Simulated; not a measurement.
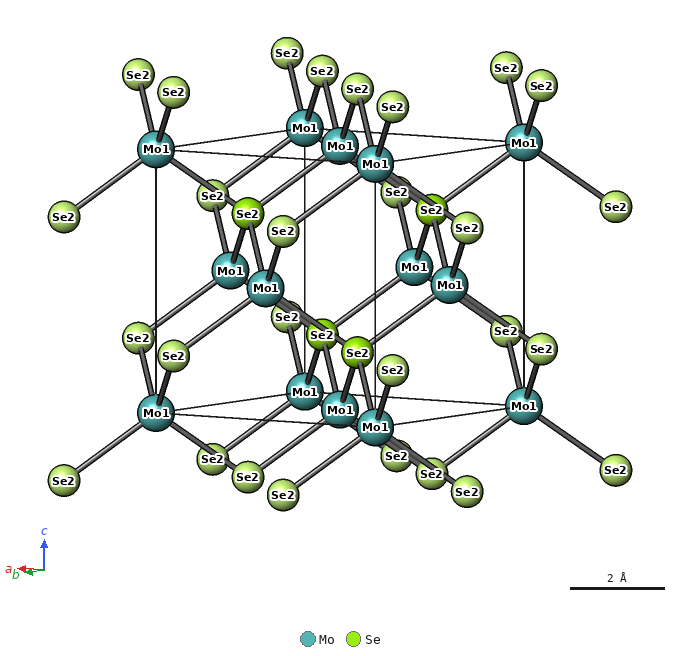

*The structure (ball-and-stick view of the cell 4 times as large as that of the calculation, set on its symmetry axes, seen at an oblique angle; neighbours outside the cell are drawn fainter; atoms are numbered from 1 in the order of the input). An atom can appear more than once, as a periodic image.*

Near neighbours in the periodic cell (some may lie outside the picture): Mo has 4 Se at 2.45 Å; Se has 4 Mo at 2.45 Å.

Run report: MoSe, single-point calculation

System: MoSe (2 atoms in the cell).
Method: DFT, r2SCAN, plane waves, PAW.

The structure was built on a prototype by a generator; it need not be a known phase. The run did not end well. Figures and captions count atoms from 1; the log counts them from 0 in places.

Input file:
```yaml
crystal:
  lattice:
    - [0.0, 2.8314484773, 2.8314484773]
    - [2.8314484773, 0.0, 2.8314484773]
    - [2.8314484773, 2.8314484773, 0.0]
  atoms:
    - { symbol: Mo, position: [0.0, 0.0, 0.0], spin: 3.0 }
    - { symbol: Se, position: [0.25, 0.25, 0.25] }
basis:
  ecutwfc: 500
  ecutrho_ratio: 4
kpoints:
  mp_grid: { grid: [10, 9, 11] }
hamiltonian:
  xc: r2scan
scf:
  occupations: { method: gaussian, width: 0.05 }
  max_iter: 75
output:
  forces: true
  stress: true
magnetization:
  spin_polarized: true
```

Run as:
```bash
dft run input.yaml --threads 2 --pin off --max-ram 2662MiB --backend cpu --events-out ev --progress --plain --runs-dir out
```

Output:
```
Warning: crystal.symmetry: narrowed to the stabiliser of the k-point mesh — unitary ops 24 → 1; excluded 23 operations that carry a point of the 10×9×11 mesh (shift [0, 0, 0]) off the mesh (the run samples exactly the mesh kpoints.mp_grid names, as under crystal.symmetry.detect: false, and its converged state has the mesh's symmetry, not the crystal's; ε∞, the Born charges and the force constants of a linear response (`dielectric:` by the response, `phonons.method: dfpt`) are averaged over those of the crystal's operations that the state keeps within a tolerance, where `mesh_tensors`, `unaveraged_element` or `gamma_mean_max_change_ev_ang2` stands beside them; a row that `dielectric.field_direction` solves alone is averaged likewise, with nothing beside; a Γ-centred mesh of equal divisions is mapped onto itself by every operation and keeps the whole group, as does a half-shifted one under kpoints.further_shifts: images)
Engine: dft, aarch64-unknown-linux-gnu
Pseudopotentials: kind: paw
Pseudopotential: Mo, paw, valence charge 14, recommended cutoff 500 eV (meta_gga), Mo.paw
Pseudopotential: Se, paw, valence charge 16, recommended cutoff 500 eV (meta_gga), Se.paw
Functional definition: r2SCAN
  parameter k0 = 0.174
  parameter k1 = 0.065
  parameter a1 = 4.9479
  exchange = r2scan_x(k0 = k0, k1 = k1, a1 = a1)
  correlation = r2scan_c
Crystal: 2 atoms, lattice volume = 45.400 Å³
Basis set: ecut = 500 eV, 1139 PW (Γ), exchange–correlation on 120×120×120 points (64 copies of the dense FFT grid, shifted against one another)
Bands: 21, of which v1, the nominal top of the filled ones, is band 15 counted from 1 (14 counted from 0)
Symmetry: 1 space group operations
k-points: 496 of 990 (time reversal used)
Non-local potential: Mo, projectors of the file, l = 0: 3, l = 1: 2, l = 2: 2, l = 3: 1
Non-local potential: Se, projectors of the file, l = 0: 2, l = 1: 2, l = 2: 3, l = 3: 1
PAW form: soft (Blöchl's): semilocal exchange-correlation on the pseudo side does not see the compensation charge
PAW frozen core: Mo, regenerated for the run's functional (the file was generated under x = pbe(κ = 0.804, μ = 0.2195149727645171), c = pbe(β = 0.06672455060314922))
PAW frozen core: Se, regenerated for the run's functional (the file was generated under x = pbe(κ = 0.804, μ = 0.2195149727645171), c = pbe(β = 0.06672455060314922))
PAW one-centre angular grid: Mo, 590 points (default); XC on 160 Gauss nodes
PAW one-centre angular grid: Se, 590 points (default); XC on 160 Gauss nodes
Initial density: superposition of atomic densities (chi_scale 0.1, normalization cell)
Starting moments: Σ|m| = 3 μB on 1 of 2 sites
Initial wavefunctions: pseudopotential atomic-orbital guess
Functional: x = r2scan, c = r2scan; τ floored in thin density (d = 2e-4 eV/Å³)
SCF iter   1: F=—  HF=-10445.048215 eV  |F-HF|=—  |Δ(HF+E_count)|=         —  Δρ=3.21e-2 (↑3.21e-2 ↓2.14e-2)  dr2=1.44e0  dr2_τ=2.41e-2  dr2_m=8.33e-2  M=2.359 μB ∫|m|=2.490 μB  β_m=1.00  ethr=3.10e-3  ⟨swp⟩=6.1  Hψ=98248  notcnv=0
Mixer restart at iter 1: flushing history
preconditioner: auto → Kerker (q_TF=auto, 2.546 Å⁻¹)  [metal: Δε(μ)=0.002 eV  Ē_g=10.409 eV  σ=0.050 eV  W_gap=0.03  n_scr=14 (ndim 8)  ℏωp=19.1 eV  f_vac=0.000  D(μ)=1.80/eV (n_scr^D=14)]
spin=Collinear: Kerker preconditioning applied to the charge; magnetization (m = ρ↑ − ρ↓) channel mixes plain (no charge-response kernel on spin).
SCF iter   2: F=—  HF=-10444.943481 eV  |F-HF|=—  |Δ(HF+E_count)|=   1.05e-1  Δρ=1.95e-2 (↑1.95e-2 ↓1.56e-2)  dr2=7.16e-1  dr2_τ=3.17e-3  dr2_m=7.92e-3  M=2.173 μB ∫|m|=2.349 μB  β_m=0.87  ethr=3.10e-3  ⟨swp⟩=2.0  Hψ=33127  notcnv=0  defer=1469  κ⁻¹=1.0e0(r=1)
SCF iter   3: F=—  HF=-10444.790591 eV  |F-HF|=—  |Δ(HF+E_count)|=   1.53e-1  Δρ=7.50e-3 (↑7.50e-3 ↓7.26e-3)  dr2=6.32e-2  dr2_τ=1.13e-3  dr2_m=2.09e-3  M=1.837 μB ∫|m|=2.065 μB  β_m=1.00  ethr=2.39e-3  ⟨swp⟩=2.1  Hψ=31505  notcnv=0  defer=1469  κ⁻¹=7.2e-2(r=2)
SCF iter   4: F=—  HF=-10445.014334 eV  |F-HF|=—  |Δ(HF+E_count)|=         —  Δρ=1.16e-2 (↑1.16e-2 ↓1.14e-2)  dr2=2.79e-2  dr2_τ=6.06e-3  dr2_m=4.23e-2  M=1.415 μB ∫|m|=1.571 μB  β_m=1.00  ethr=2.11e-4  ⟨swp⟩=2.7  Hψ=37653  notcnv=0  defer=1470
Mixer restart at iter 4: flushing history
SCF iter   5: F=—  HF=-10445.036527 eV  |F-HF|=—  |Δ(HF+E_count)|=   2.22e-2  Δρ=6.03e-3 (↑6.03e-3 ↓6.01e-3)  dr2=2.00e-2  dr2_τ=9.04e-4  dr2_m=5.62e-3  M=1.308 μB ∫|m|=1.408 μB  β_m=1.00  ethr=9.29e-5  ⟨swp⟩=2.0  Hψ=30561  notcnv=0  defer=1470  κ⁻¹=1.0e0(r=1)
SCF iter   6: F=—  HF=-10445.008441 eV  |F-HF|=—  |Δ(HF+E_count)|=   2.81e-2  Δρ=3.38e-3 (↑3.38e-3 ↓3.32e-3)  dr2=1.07e-2  dr2_τ=1.74e-4  dr2_m=1.83e-4  M=1.265 μB ∫|m|=1.331 μB  β_m=1.00  ethr=6.67e-5  ⟨swp⟩=2.3  Hψ=33312  notcnv=0  defer=1470  κ⁻¹=2.8e-2(r=2)
SCF iter   7: F=—  HF=-10445.000539 eV  |F-HF|=—  |Δ(HF+E_count)|=   7.90e-3  Δρ=1.61e-3 (↑1.61e-3 ↓1.25e-3)  dr2=2.83e-3  dr2_τ=3.12e-5  dr2_m=2.53e-4  M=1.321 μB ∫|m|=1.410 μB  β_m=1.00  ethr=3.58e-5  ⟨swp⟩=2.3  Hψ=33084  notcnv=0  defer=1461  κ⁻¹=6.2e-3(r=3)
SCF iter   8: F=—  HF=-10445.005785 eV  |F-HF|=—  |Δ(HF+E_count)|=   5.25e-3  Δρ=6.79e-4 (↑6.79e-4 ↓6.70e-4)  dr2=9.73e-4  dr2_τ=7.38e-6  dr2_m=2.09e-5  M=1.350 μB ∫|m|=1.467 μB  β_m=1.00  ethr=9.42e-6  ⟨swp⟩=2.0  Hψ=36605  notcnv=0  defer=1441  κ⁻¹=3.9e-3(r=4)
SCF iter   9: F=—  HF=-10445.003202 eV  |F-HF|=—  |Δ(HF+E_count)|=   2.58e-3  Δρ=7.86e-4 (↑4.38e-4 ↓7.86e-4)  dr2=3.34e-4  dr2_τ=1.44e-5  dr2_m=1.03e-4  M=1.345 μB ∫|m|=1.463 μB  β_m=1.00  ethr=3.24e-6  ⟨swp⟩=2.4  Hψ=32665  notcnv=0  defer=1405  κ⁻¹=2.5e-3(r=5)
SCF iter  10: F=—  HF=-10445.003106 eV  |F-HF|=—  |Δ(HF+E_count)|=   9.65e-5  Δρ=3.43e-4 (↑3.43e-4 ↓2.31e-4)  dr2=8.27e-5  dr2_τ=1.60e-6  dr2_m=1.03e-5  M=1.317 μB ∫|m|=1.415 μB  β_m=1.00  ethr=1.11e-6  ⟨swp⟩=2.0  Hψ=30994  notcnv=0  defer=1405  κ⁻¹=4.1e-4(r=6)
SCF iter  11: F=—  HF=-10445.003131 eV  |F-HF|=—  |Δ(HF+E_count)|=   2.58e-5  Δρ=1.75e-4 (↑1.47e-4 ↓1.75e-4)  dr2=3.16e-5  dr2_τ=6.03e-7  dr2_m=1.43e-6  M=1.316 μB ∫|m|=1.414 μB  β_m=1.00  ethr=2.76e-7  ⟨swp⟩=2.0  Hψ=37194  notcnv=0  defer=1406  κ⁻¹=1.1e-4(r=7)
SCF iter  12: F=—  HF=-10445.003154 eV  |F-HF|=—  |Δ(HF+E_count)|=   2.24e-5  Δρ=1.12e-4 (↑1.12e-4 ↓8.63e-5)  dr2=1.49e-5  dr2_τ=2.18e-7  dr2_m=8.78e-7  M=1.321 μB ∫|m|=1.423 μB  β_m=1.00  ethr=1.05e-7  ⟨swp⟩=2.0  Hψ=28585  notcnv=0  defer=1406  κ⁻¹=3.2e-5(r=8)
SCF iter  13: F=—  HF=-10445.003210 eV  |F-HF|=—  |Δ(HF+E_count)|=   5.64e-5  Δρ=6.53e-5 (↑6.53e-5 ↓5.66e-5)  dr2=4.79e-6  dr2_τ=5.34e-8  dr2_m=2.88e-7  M=1.323 μB ∫|m|=1.425 μB  β_m=1.00  ethr=4.97e-8  ⟨swp⟩=2.0  Hψ=35937  notcnv=0  defer=1406  κ⁻¹=2.9e-5(r=8)
```

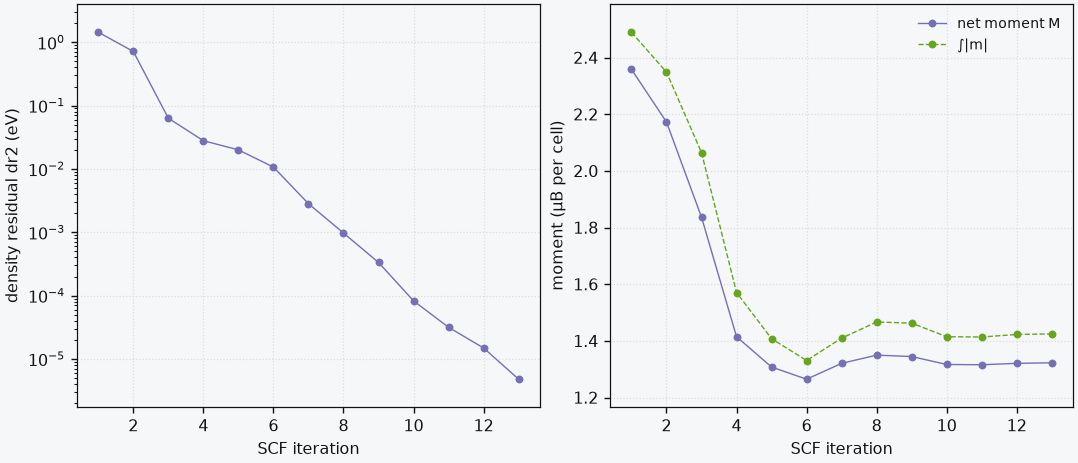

*Convergence of the self-consistent field: density residual dr2 and magnetic moment against the SCF iteration.*

The run ended after 13 iterations. The net moment goes from 2.4 to 1.3 μB per cell.

```
Error: SIGTERM received: cancelled by the caller after 13 completed SCF iterations
```

What the run reported:

```tsv
quantity	value
outcome	stopped at the time limit
space group (tolerance 0.01 Å)	F-43m (216)
hardware	2 threads of Arm Neoverse V2, 24 GiB of memory available, shared host
wall time	88 s (CPU time 2.9 min)
peak memory	1.3 GiB
```

What went wrong:

The input was spoiled on purpose: a mesh that breaks the symmetry (`kpoints.mp_grid.grid`). The mesh lacks the symmetry of the lattice, so spurious forces and shear stress can appear. The run was cut off by its time limit, so the output is incomplete. The program warns: the k-point mesh lowers the symmetry that the run can use; cancelled by the caller after 13 completed SCF iterations.
